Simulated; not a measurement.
## VInS3 (model cell, started as cubic perovskite with V in the octahedra): following an unstable mode

Aim: this structure of VInS3 (model cell, started as cubic perovskite with V in the octahedra) is to be tested for unstable modes, and one is followed downhill.

Calculated with an electronic-structure code; DFT PBEsol, scalar-relativistic, plane waves, PAW; PAW set soft_1.

The structure was built from a prototype and need not be the compound's stable phase.

### Step 1. The structure

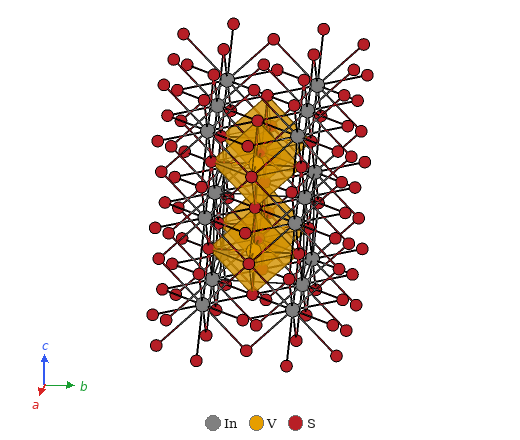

The starting structure, seen slightly off an axis (indium grey, vanadium orange, sulfur red). 2×1×2 cells are drawn. Some periodic images of atoms are drawn too.

### Step 2. Response at finite wavevector

The cell comes from relaxations at this level that are not shown. Stability and thermal properties need the whole zone. Linear response on a 4×4×4 q mesh gives force constants as far as a supercell of that size would.

The input, input.yaml:

```yaml
crystal:
  lattice:
    - [4.5791567302, 0.0, 0.0]
    - [0.0, 4.5791567302, 0.0]
    - [0.0, 0.0, 4.5791567302]
  atoms:
    - { symbol: In, position: [0.0, 0.0, 0.0] }
    - { symbol: V, position: [0.5, 0.5, 0.5] }
    - { symbol: S, position: [0.5, 0.5, 0.0] }
    - { symbol: S, position: [0.5, 0.0, 0.5] }
    - { symbol: S, position: [0.0, 0.5, 0.5] }
kpoints:
  mp_grid: { grid: [8, 8, 8] }
hamiltonian:
  xc: pbesol
  pseudopotentials: { kind: paw, paw: { folder: soft_1 }, xc_functional: pbe }
scf:
  occupations: { method: methfessel_paxton, width: 0.2 }
output:
  eigenvalues: true
phonons:
  method: dfpt
  qmesh: [4, 4, 4]
  temperatures: { t_max: 1000, t_step: 50 }
  qpath:
    path:
      - [[0.0, 0.0, 0.0], [0.0, 0.5, 0.0], [0.5, 0.5, 0.0], [0.0, 0.0, 0.0], [0.5, 0.5, 0.5], [0.0, 0.5, 0.0]]
      - [[0.5, 0.5, 0.5], [0.5, 0.5, 0.0]]
    npoints: 10
```

The run is started by

```
$ dft run input.yaml --threads 4 --pin off --max-ram 16384MiB --backend cpu --events-out ev --progress --plain --runs-dir out
```

Numbers of over 12 decimals in the logs are rounded to 6 here.

Log:

```text
Engine: dft, aarch64-unknown-linux-gnu
Pseudopotentials: kind: paw
Pseudopotential: In, paw, valence charge 13, recommended cutoff 420 eV (normal), soft_1/In.paw
Pseudopotential: V, paw, valence charge 13, recommended cutoff 420 eV (normal), soft_1/V.paw
Pseudopotential: S, paw, valence charge 6, recommended cutoff 420 eV (normal), soft_1/S.paw
Functional definition: PBEsol
  exchange = pbesol_x
  correlation = pbesol_c
Crystal: 5 atoms, lattice volume = 96.019 Å³
Basis set: ecut = 420 eV, 1863 PW (Γ), exchange–correlation on 64×64×64 points (8 copies of the dense FFT grid, shifted against one another)
Bands: 27, of which v1, the nominal top of the filled ones, is band 22 counted from 1 (21 counted from 0)
Symmetry: 48 space group operations
k-points: 35 of 512
Non-local potential: In, projectors of the file, l = 0: 2, l = 1: 2, l = 2: 2, l = 3: 1
Non-local potential: V, projectors of the file, l = 0: 3, l = 1: 2, l = 2: 3, l = 3: 1
Non-local potential: S, projectors of the file, l = 0: 2, l = 1: 2, l = 2: 1
PAW form: soft (Blöchl's): semilocal exchange-correlation on the pseudo side does not see the compensation charge
PAW frozen core: In, regenerated for the run's functional, and the local potential with it (the file was generated under x = pbe(κ = 0.804, μ = 0.219515), c = pbe(β = 0.066725))
PAW frozen core: V, regenerated for the run's functional, and the local potential with it (the file was generated under x = pbe(κ = 0.804, μ = 0.219515), c = pbe(β = 0.066725))
PAW frozen core: S, regenerated for the run's functional, and the local potential with it (the file was generated under x = pbe(κ = 0.804, μ = 0.219515), c = pbe(β = 0.066725))
PAW one-centre angular grid: In, 590 points (default); XC on 64 Gauss nodes
PAW one-centre angular grid: V, 590 points (default); XC on 64 Gauss nodes
PAW one-centre angular grid: S, 110 points (default); XC on 64 Gauss nodes
Initial density: superposition of atomic densities (chi_scale 0.1, normalization cell, long waves kept (reshape's long-wave potential 0.00 eV rms))
Initial wavefunctions: pseudopotential atomic-orbital guess
Functional: x = pbesol(κ = 0.804, μ = 0.123457), c = pbesol(β = 0.046)
SCF iter   1: F=—  HF=-11068.973042 eV  |F-HF|=—  |Δ(HF+E_count)|=         —  Δρ=1.11e-1  dr2=2.20e1  ethr=3.10e-3  ⟨swp⟩=7.8  Hψ=10026  notcnv=0  defer=2
automatic band count: the SCF goes on with 32 bands, as 27 were too few: the levels above may hold too much charge
preconditioner: auto → Kerker (q_TF=auto, 2.396 Å⁻¹)  [metal: Δε(μ)=0.013 eV  Ē_g=11.199 eV  σ=0.200 eV  W_gap=0.05  n_scr=26 (ndim 8)  ℏωp=22.7 eV  f_vac=0.000  D(μ)=5.23/eV (n_scr^D=56)]
SCF iter   2: F=—  HF=-11067.981142 eV  |F-HF|=—  |Δ(HF+E_count)|=   9.92e-1  S|Δr|=    0.00e0  Δρ=5.73e-2  dr2=6.55e0  ethr=3.10e-3  ⟨swp⟩=2.0  Hψ=1505  notcnv=0  defer=27
SCF iter   3: F=—  HF=-11067.479265 eV  |F-HF|=—  |Δ(HF+E_count)|=   5.02e-1  S|Δr|=    0.00e0  Δρ=1.06e-2  dr2=2.31e-1  ethr=3.10e-3  ⟨swp⟩=2.1  Hψ=1394  notcnv=0  defer=25
SCF iter   4: F=—  HF=-11067.465297 eV  |F-HF|=—  |Δ(HF+E_count)|=   1.40e-2  S|Δr|=    0.00e0  Δρ=3.11e-3  dr2=9.35e-3  ethr=5.26e-4  ⟨swp⟩=1.1  Hψ=1395  notcnv=0  defer=63
SCF iter   5: F=—  HF=-11067.464607 eV  |F-HF|=—  |Δ(HF+E_count)|=   6.90e-4  S|Δr|=    0.00e0  Δρ=9.83e-4  dr2=1.22e-3  ethr=2.12e-5  ⟨swp⟩=1.6  Hψ=1133  notcnv=0  defer=63
SCF iter   6: F=—  HF=-11067.464524 eV  |F-HF|=—  |Δ(HF+E_count)|=   8.25e-5  S|Δr|=    0.00e0  Δρ=4.27e-4  dr2=2.21e-4  ethr=2.78e-6  ⟨swp⟩=2.1  Hψ=1420  notcnv=0  defer=63
SCF iter   7: F=—  HF=-11067.464506 eV  |F-HF|=—  |Δ(HF+E_count)|=   1.83e-5  S|Δr|=    0.00e0  Δρ=1.01e-4  dr2=1.17e-5  ethr=5.03e-7  ⟨swp⟩=1.9  Hψ=1226  notcnv=0  defer=63
SCF iter   8: F=—  HF=-11067.464497 eV  |F-HF|=—  |Δ(HF+E_count)|=   8.60e-6  S|Δr|=    0.00e0  Δρ=2.59e-5  dr2=9.69e-7  ethr=2.65e-8  ⟨swp⟩=2.1  Hψ=1599  notcnv=0  defer=63
SCF iter   9: F=—  HF=-11067.464503 eV  |F-HF|=—  |Δ(HF+E_count)|=   5.96e-6  S|Δr|=    0.00e0  Δρ=3.63e-6  dr2=1.60e-8  ethr=2.20e-9  ⟨swp⟩=1.6  Hψ=1149  notcnv=0  defer=63
SCF iter  10: F=—  HF=-11067.464503 eV  |F-HF|=—  |Δ(HF+E_count)|=   1.41e-9  S|Δr|=    0.00e0  Δρ=7.27e-7  dr2=9.19e-10  ethr=3.63e-11  ⟨swp⟩=2.3  Hψ=1604  notcnv=0  defer=63
[...]
SCF 1 converged in 12 iterations: F = -11067.464503 eV  dr2 = 1.46e-12
  greatest PAW one-centre occupation: 1.000 electrons in one spin orbital (limit 2), on the V atom at site 1 (counted from 0), in its partial waves of l = 0
Initial density: read from a saved state, or passed on in memory by an earlier SCF of this step, an earlier step, the calling program or the single point that the run made first
[...]
SCF iter   1: F=—  HF=-11067.464505 eV  |F-HF|=—  |Δ(HF+E_count)|=         —  Δρ=3.65e-6  dr2=2.31e-8  ethr=1.82e-6  ⟨swp⟩=3.2  Hψ=6850  notcnv=0
eigensolver tolerance schedule: the retry pair's looser diagonalisation over-reported the residual by 34557.02 of it (diagonalisation noise at an unbounded share of the residual, at the tolerance the schedule requests for it); recorded, not acted on — ethr = c·dr2/N_el stays at c = 1.0e-1
preconditioner: auto → Kerker (q_TF=auto, 2.396 Å⁻¹)  [metal: Δε(μ)=0.009 eV  Ē_g=9.034 eV  σ=0.200 eV  W_gap=0.04  n_scr=26 (ndim 8)  ℏωp=22.7 eV  f_vac=0.000  D(μ)=4.95/eV (n_scr^D=32)]
SCF iter   2: F=—  HF=-11067.464503 eV  |F-HF|=—  |Δ(HF+E_count)|=   1.32e-6  S|Δr|=    0.00e0  Δρ=2.02e-6  dr2=6.39e-9  ethr=5.26e-11  ⟨swp⟩=4.0  Hψ=2596  notcnv=0
SCF iter   3: F=—  HF=-11067.464503 eV  |F-HF|=—  |Δ(HF+E_count)|=  2.53e-10  S|Δr|=    0.00e0  Δρ=1.27e-6  dr2=2.64e-9  ethr=1.45e-11  ⟨swp⟩=1.0  Hψ=945  notcnv=0
SCF iter   4: F=—  HF=-11067.464503 eV  |F-HF|=—  |Δ(HF+E_count)|=  1.46e-10  S|Δr|=    0.00e0  Δρ=6.27e-7  dr2=6.71e-10  ethr=6.00e-12  ⟨swp⟩=1.0  Hψ=946  notcnv=0
SCF iter   5: F=—  HF=-11067.464503 eV  |F-HF|=—  |Δ(HF+E_count)|=  1.46e-11  S|Δr|=    0.00e0  Δρ=5.37e-7  dr2=4.95e-10  ethr=1.52e-12  ⟨swp⟩=1.1  Hψ=947  notcnv=0
SCF iter   6: F=—  HF=-11067.464503 eV  |F-HF|=—  |Δ(HF+E_count)|=  2.91e-11  S|Δr|=    0.00e0  Δρ=2.37e-7  dr2=1.01e-10  ethr=1.13e-12  ⟨swp⟩=1.0  Hψ=945  notcnv=0
SCF iter   7: F=—  HF=-11067.464503 eV  |F-HF|=—  |Δ(HF+E_count)|=  5.46e-12  S|Δr|=    0.00e0  Δρ=9.42e-8  dr2=1.66e-11  ethr=1.00e-12  ⟨swp⟩=1.0  Hψ=945  notcnv=0
SCF iter   8: F=—  HF=-11067.464503 eV  |F-HF|=—  |Δ(HF+E_count)|=  1.82e-12  S|Δr|=    0.00e0  Δρ=2.18e-7  dr2=8.21e-11  ethr=1.00e-12  ⟨swp⟩=2.2  Hψ=1648  notcnv=0  recentre
[...]
WARN: eigensolver did not converge in 5 slots of this pass, the one above among them; of largest residual over every band (k=4): 1 band(s) unlocked (lowest unlocked band 31, counted from 0; max residual 1.42e-5 eV among the unlocked bands, 1.42e-5 eV over every band); of lowest unlocked band (k=4): band 31
NSCF: frozen V_eff on 125 k-points
DFPT response loops at q = (0, 0, 0) (fractional): preconditioner auto → Kerker (q_TF=auto, 2.396 Å⁻¹) (partly filled bands, converged f_vac=0.000); β = 1.00, the filter's whole step (`scf.mixing.beta` (0.50) is not read by the response loops under this deck's `scf.mixing.preconditioner`; to damp them name `kerker` or `kerker_dos`, under which they read `scf.mixing.beta`, and type it under 1.00, their step now; both keys bind the ground state too); Broyden in place of MSR1
NSCF: frozen V_eff on 400 k-points
DFPT response loops at q = (0, 0, 0.25) (fractional): mixed as the last ones told, above
NSCF: frozen V_eff on 250 k-points
DFPT response loops at q = (0, 0, -0.5) (fractional): mixed as the last ones told, above
NSCF: frozen V_eff on 640 k-points
DFPT response loops at q = (0, 0.25, 0.25) (fractional): mixed as the last ones told, above
NSCF: frozen V_eff on 400 k-points
DFPT response loops at q = (0, 0.25, -0.5) (fractional): mixed as the last ones told, above
NSCF: frozen V_eff on 250 k-points
DFPT response loops at q = (0, -0.5, -0.5) (fractional): mixed as the last ones told, above
NSCF: frozen V_eff on 1024 k-points
DFPT response loops at q = (0.25, 0.25, 0.25) (fractional): mixed as the last ones told, above
NSCF: frozen V_eff on 640 k-points
DFPT response loops at q = (0.25, 0.25, -0.5) (fractional): mixed as the last ones told, above
NSCF: frozen V_eff on 400 k-points
DFPT response loops at q = (0.25, -0.5, -0.5) (fractional): mixed as the last ones told, above
NSCF: frozen V_eff on 250 k-points
DFPT response loops at q = (-0.5, -0.5, -0.5) (fractional): mixed as the last ones told, above
SCF converged after 12 iterations
Stability not checked: this state was not tested for a lower state beside it, because cold or Methfessel-Paxton smearing, or corrected tetrahedra, fill the levels in a way that the test cannot read (fill_not_monotonic; see scf.lower_state_search)
Free energy (F): -11067.464503 eV
Harris-Foulkes:  -11067.464503 eV  (|F-HF|=3.64e-12)
Internal energy: -11067.445656 eV  (E = F + TS)
E sigma→0 (E₀):  -11067.459791 eV
Entropy (-TS):   -0.018847 eV (-3.769 meV/atom)
Fermi energy:    8.750439 eV
--- Per-component energies (eV) ---
  E_band       = -249.840573
  E_kinetic    = 827.299031
  E_local      = -2936.281243  (includes V_loc(G=0)·N_el)
  E_nonlocal   = 514.295107
  E_hartree    = 1168.867736
  E_xc         = -520.904225
  E_vxc        = -483.332872  (∫ρ·V_xc dr)
  E_paw        = -7008.401448  (= ΣΔE_a)
  E_vpaw       = -509.557141  (= ΣTr[D̂ρ^β])
  E_aug_tail   = 0.001108  (compensation charges beyond the density's cutoff)
  E_ewald      = -3112.893153
  E_core_change = 0.571431  (= ΣΔE_core)
  E_smearing   = -0.018847  (= −TS)
  E_closure    = -0.000000  (closes the sum)
  Σ components = -11067.464503   (vs F -11067.464503, Δ=0.00e0)
--- Band table (eV; the first three rows and the last of 35) ---
  k-point 0: bands = [... 18 lower, 7.4046, 7.8562, 7.8562, 7.8562, 8.1432, 8.1432, 8.1432, 9.3319, ... 6 higher]
  k-point 1: bands = [... 18 lower, 7.3028, 7.7559, 7.8610, 7.8936, 7.8936, 8.6144, 8.6144, 9.3387, ... 6 higher]
  k-point 2: bands = [... 18 lower, 7.0781, 7.8728, 7.9704, 7.9704, 7.9916, 9.2363, 9.2363, 9.3514, ... 6 higher]
  k-point 34: bands = [... 18 lower, 5.2562, 9.0711, 9.0711, 9.0711, 9.6338, 9.6338, 9.6338, 14.2089, ... 6 higher]
--- Phonons (Γ-DFPT): 4 representative perturbations + reference (Σ response iterations 12) ---
  ASR residual: 1.442e-5 → 0.000e0 eV/Å²; symmetrization residual: 8.138e-6 eV/Å²
  ASR residual per site (eV/Å²): 1.44e-5 1.13e-5 8.32e-6 8.32e-6 8.32e-6
  Γ frequencies (cm⁻¹): -76.80 -76.80 -76.80 0.00 0.00 0.00 58.48 58.48 58.48 71.36 71.36 71.36 331.87 331.87 331.87
--- Phonons (arbitrary-q DFPT): 10 irreducible q on the 4×4×4 mesh ---
  q = [0.0000, 0.0000, 0.0000] (star 1, of the zone-centre solve; hermiticity 1.61e-6, symmetrization 5.05e-12): -76.80 -76.80 -76.80 0.00 0.00 0.00 58.48 58.48 58.48 71.36 71.36 71.36 331.87 331.87 331.87
  q = [0.0000, 0.0000, 0.2500] (star 6, 9 solved perturbations in 1560 linear systems a pass and spin channel, the states on 200 of 512 k-point pairs; hermiticity 1.51e-6, symmetrization 1.29e-12): -132.35 -65.22 -65.22 18.08 18.08 22.94 32.38 32.38 42.48 88.03 88.03 94.96 321.53 321.53 343.96
  q = [0.0000, 0.0000, -0.5000] (star 3, 9 solved perturbations in 975 linear systems a pass and spin channel, the states on 125 of 512 k-point pairs; hermiticity 1.65e-6, symmetrization 5.11e-8): -68.25 -68.25 -11.96 -11.96 23.18 23.18 30.02 98.53 102.87 129.01 129.01 180.34 303.14 303.14 382.35
  q = [0.0000, 0.2500, 0.2500] (star 12, 9 solved perturbations in 2460 linear systems a pass and spin channel, the states on 320 of 512 k-point pairs; hermiticity 1.36e-6, symmetrization 1.83e-13): -125.44 -97.36 -85.28 -82.12 11.30 25.06 30.13 70.36 82.18 97.07 101.89 152.02 309.58 319.58 362.87
  q = [0.0000, 0.2500, -0.5000] (star 12, 15 solved perturbations on 200 of 512 k-point pairs; hermiticity 9.41e-7, symmetrization 2.86e-7): -109.47 -107.37 -95.86 -31.03 9.57 30.13 72.92 97.33 108.39 121.68 184.84 192.04 289.77 290.38 393.36
  q = [0.0000, -0.5000, -0.5000] (star 3, 9 solved perturbations in 975 linear systems a pass and spin channel, the states on 125 of 512 k-point pairs; hermiticity 2.07e-6, symmetrization 1.43e-7): -157.31 -108.78 -45.33 -45.33 21.40 103.45 103.45 113.56 113.56 137.72 198.17 198.17 210.19 268.32 411.42
  q = [0.2500, 0.2500, 0.2500] (star 8, 4 solved perturbations in 1376 linear systems a pass and spin channel, the states on 512 of 512 k-point pairs; hermiticity 1.15e-6, symmetrization 1.79e-12): -111.75 -111.75 -96.05 -65.06 -30.42 -30.42 90.08 103.25 103.25 148.34 148.34 156.44 318.45 318.45 385.32
  q = [0.2500, 0.2500, -0.5000] (star 12, 9 solved perturbations in 2460 linear systems a pass and spin channel, the states on 320 of 512 k-point pairs; hermiticity 8.49e-7, symmetrization 1.19e-7): -112.67 -111.12 -110.49 -57.24 -23.45 -5.20 95.39 105.28 149.23 181.43 184.15 200.21 271.58 298.87 413.50
  q = [0.2500, -0.5000, -0.5000] (star 6, 9 solved perturbations in 1560 linear systems a pass and spin channel, the states on 200 of 512 k-point pairs; hermiticity 1.40e-6, symmetrization 1.79e-7): -157.00 -118.25 -118.25 -28.14 -28.14 18.34 79.92 99.68 181.87 181.87 200.48 200.48 207.67 261.90 432.99
  q = [-0.5000, -0.5000, -0.5000] (star 1, 4 solved perturbations in 350 linear systems a pass and spin channel, the states on 125 of 512 k-point pairs; hermiticity 2.40e-6, symmetrization 2.10e-8): -170.04 -170.04 -156.45 -156.45 -156.45 14.48 14.48 14.48 193.77 193.77 193.77 206.33 206.33 206.33 447.37
  sum rule: each row above includes the acoustic sum rule's correction from the zone centre's row sums; it moved no ω² by more than (0.27 cm⁻¹)²
  mesh force constants: q→R imaginary residual 8.96e-19; ASR residual 1.442e-5 → 0.000e0 eV/Å²; symmetrization residual 3.997e-15 eV/Å²
  interpolated dispersion: 62 rows × 15 modes
  density of states and harmonic sums: on the 16×16×16 q-mesh, interpolated from the force constants of a 4×4×4 supercell (no non-analytic term)
  largest difference from the sums on the solved wave vectors: F 4.12e-2 eV, S 6.20e-5 and C_V 2.07e-5 eV/K
  zero-point energy: 0.106143 eV/cell   skipped modes (ω ≤ 0): 798, of them read as no rigid motion or as one in doubt: 795 (4.912e0 modes/cell left out, lowest -170.04 cm⁻¹)   left out of the sums: 3.28e-1 of the cell's modes: C_V's classical limit lies that fraction below 3 k_B per atom; for a crystal, a wire or a layer, F and S can be off by more, and a phonons.interpolated_qmesh denser along its periods is the remedy for the sampling
```

Run time: 18 min. Hardware: 4 threads of Arm Neoverse V1, shared host; peak memory 3.4 GiB.

This run has no spin polarisation, although V can carry a moment.

This step gave:

```
volume per atom                                         : 19.20 Å³
gap on the k-mesh                                       : 0 eV
sum-rule residual before enforcement                    : 1.44e-5 eV/Å²
lowest frequency on the path                            : -170.0 cm⁻¹
point group                                             : m-3m
highest frequency on the path or at a solved wavevector : 447.5 cm⁻¹
highest optical mode at the zone centre (no LO-TO term) : 331.9 cm⁻¹
lowest optical zone-centre mode                         : -76.8 cm⁻¹
lowest mode on the q mesh (acoustic modes at Γ apart)   : -170.0 cm⁻¹
```

Frequencies (cm⁻¹) solved at each irreducible wavevector; negative means imaginary. Frequencies by wavevector, by row:

```tsv
q in reciprocal lattice units	star	mode 1	mode 2	mode 3	mode 4	mode 13	mode 14	mode 15
0 0 0	1	-76.8	-76.8	-76.8	0	331.9	331.9	331.9
0 0 0.25	6	-132.3	-65.2	-65.2	18.1	321.5	321.5	344
0 0 -0.5	3	-68.2	-68.2	-12	-12	303.1	303.1	382.4
0 0.25 0.25	12	-125.4	-97.4	-85.3	-82.1	309.6	319.6	362.9
0 0.25 -0.5	12	-109.5	-107.4	-95.9	-31	289.8	290.4	393.4
0 -0.5 -0.5	3	-157.3	-108.8	-45.3	-45.3	210.2	268.3	411.4
0.25 0.25 0.25	8	-111.8	-111.8	-96	-65.1	318.4	318.4	385.3
0.25 0.25 -0.5	12	-112.7	-111.1	-110.5	-57.2	271.6	298.9	413.5
0.25 -0.5 -0.5	6	-157	-118.2	-118.2	-28.1	207.7	261.9	433
-0.5 -0.5 -0.5	1	-170	-170	-156.4	-156.4	206.3	206.3	447.4
```

Interpolated from a 4×4×4 q mesh. Phonon branches along the path, in cm⁻¹:

```tsv
point	branch 1	branch 2	branch 3	branch 4	branch 12	branch 13	branch 14	branch 15
Γ	-77	-77	-77	0	71	332	332	332
X	-68	-68	-12	-12	180	303	303	382
M	-157	-109	-45	-45	198	210	268	411
Γ	-77	-77	-77	0	71	332	332	332
R	-170	-170	-156	-156	206	206	206	447
X	-68	-68	-12	-12	180	303	303	382
jump to R	-170	-170	-156	-156	206	206	206	447
M	-157	-109	-45	-45	198	210	268	411
```

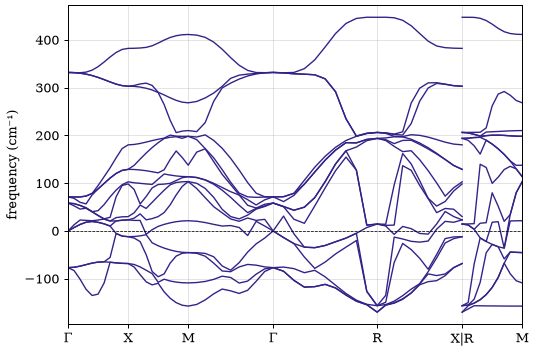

Phonon branches along the path.

Symmetry leaves 10 wavevectors to solve. The lowest mode among them, the acoustic zeros apart, lies at q = (-0.5, -0.5, -0.5) and is imaginary, 170.0i cm⁻¹, so the energy falls along it.

### Step 3. The mode frozen in, largest atomic shift 0 Å

The mode followed lies at q = (-0.5, -0.5, -0.5) with frequency 170.0i cm⁻¹ and is 2-fold degenerate, the softest among the wavevectors solved. At small amplitude the distorted cell has space group no. 139 by a symmetry search on the positions. The undistorted cell that holds it gives the zero of energy on the same k mesh.

System of this step: VInS3 (model cell, started as cubic perovskite with V in the octahedra). It takes space group Pm-3m (No. 221, cubic). Conventional cell: a = 4.579 Å, b = 4.579 Å, c = 4.579 Å, α = 90.00°, β = 90.00°, γ = 90.00°. Nearest to In lie 12 S at 3.24 Å. V has 6 S at 2.29 Å nearest. S has 2 V at 2.29 Å and 4 In at 3.24 Å nearest. Farther neighbours and most contacts between anions are not listed.

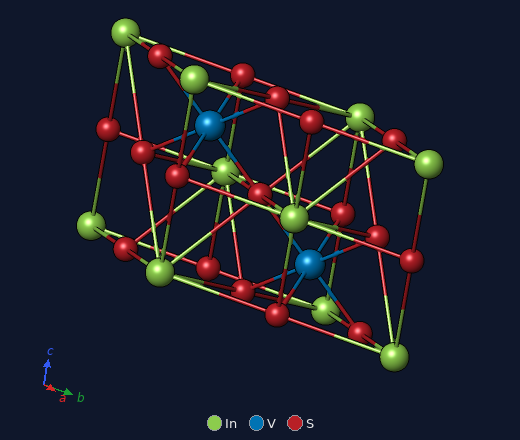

The cell of this step (indium green, vanadium blue, sulfur red). Some periodic images of atoms are drawn too.

input.yaml, the sections that differ from step 2:

```yaml
crystal:
  lattice:
    - [4.5791567302, 4.5791567302, 0.0]
    - [4.5791567302, 0.0, 4.5791567302]
    - [4.5791567302, 0.0, -4.5791567302]
  atoms:
    - { symbol: In, position: [0.0, 0.0, 0.0] }
    - { symbol: In, position: [0.0, 0.5, 0.5] }
    - { symbol: V, position: [0.5, 0.25, 0.75] }
    - { symbol: V, position: [0.5, 0.75, 0.25] }
    - { symbol: S, position: [0.5, 0.0, 0.0] }
    - { symbol: S, position: [0.5, 0.5, 0.5] }
    - { symbol: S, position: [0.0, 0.5, 0.0] }
    - { symbol: S, position: [0.0, 0.0, 0.5] }
    - { symbol: S, position: [0.5, 0.0, 0.5] }
    - { symbol: S, position: [0.5, 0.5, 0.0] }
output:
  forces: true
  stress: true
  eigenvalues: true
# kpoints, hamiltonian, scf: as in step 2
# phonons: removed
```

Log:

```text
[...]
Crystal: 10 atoms, lattice volume = 192.038 Å³
Basis set: ecut = 420 eV, 3719 PW (Γ), exchange–correlation on 90×90×90 points (8 copies of the dense FFT grid, shifted against one another)
Bands: 54, of which v1, the nominal top of the filled ones, is band 44 counted from 1 (43 counted from 0)
Symmetry: 96 space group operations
[...]
k-points: 29 of 512
[...]
k-point 0: bands = [... 40 lower, 7.8300, 8.1394, 8.1394, 8.1394, 9.0711, 9.0711, 9.0711, 9.3035, ... 6 higher]
  k-point 1: bands = [... 40 lower, 7.8685, 8.2633, 8.2633, 8.4597, 8.9315, 8.9315, 8.9853, 9.5614, ... 6 higher]
  k-point 2: bands = [... 40 lower, 7.6547, 8.5692, 8.5692, 8.6548, 8.6548, 8.7557, 8.9508, 9.4600, ... 6 higher]
  k-point 28: bands = [... 40 lower, 7.8252, 7.8252, 8.5410, 8.5410, 9.3354, 9.3354, 9.8533, 9.8533, ... 6 higher]
[key lines of the parts left out:]
SCF converged after 9 iterations
Free energy (F): -22134.960907 eV
Fermi energy:    8.761085 eV
P = ⅓ Tr σ = -0.0139 GPa (-0.139 kbar)
```

The job ended after 5 s (4 threads; peak memory 0.69 GiB).

This step gave:

- pressure: -0.01392 GPa
- energy from the undistorted cell: 0 meV/atom

The run ends at a pressure of -0.01 GPa.

(Continued in part 2 of 2.)

[Logs are printed without paths, hosts, clocks, repeated set-up lines and the standing remarks that a program may print on its own settings, such as how far it seeks lower states.]

[Hosts, paths, dates, database ids (printed as entryN), source tags and the programs' standing remarks are cut or masked in the printed files.]
